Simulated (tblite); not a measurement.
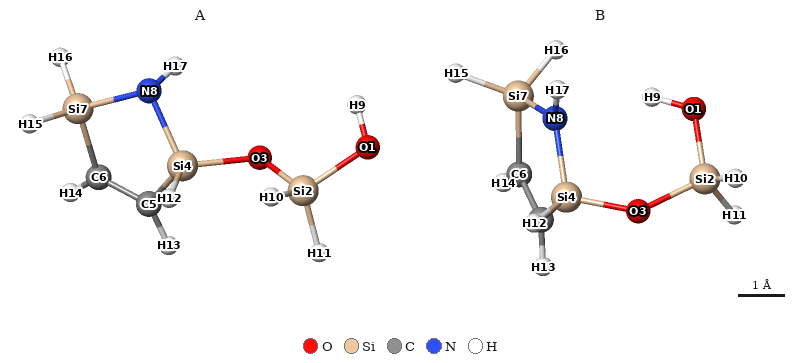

Two geometries of C2H9NO2Si3, drawn at one scale. One is the start of a relaxation, the other its converged end. The picture is a ball-and-stick view, seen at a tilt.

Level of theory: GFN2-xTB geometry optimisation, gas phase (tblite). 

> Which of the two is the end point?

Structure B is the relaxed one. The atom that moves furthest after the best rigid fit is H9 (2.50 Å). Largest moves by element: H 2.50 Å, O 2.10 Å, Si 0.95 Å, N 0.73 Å, C 0.48 Å. Among the contacts that change: O3–Si4 1.718 → 1.618 Å, Si2–O3 1.723 → 1.638 Å, O1–Si2 1.705 → 1.620 Å, Si7–N8 1.795 → 1.735 Å. Bond angles that change, for instance: Si2–O3–Si4 111.2° → 137.5°, Si4–N8–Si7 99.8° → 116.9°, Si7–N8–H17 105.6° → 120.5°. Groups turn about Si2–O3 by about 155°, O3–Si4 by about 150°, O1–Si2 by about 35°. Over 251 geometry steps the energy falls by 1.277 eV.

Run time: the GFN2-xTB geometry optimisation behind this (17 atoms in its input) took 4 s on one thread of Arm Neoverse N1, with a peak memory of 0.18 GiB. The host was shared with other jobs.
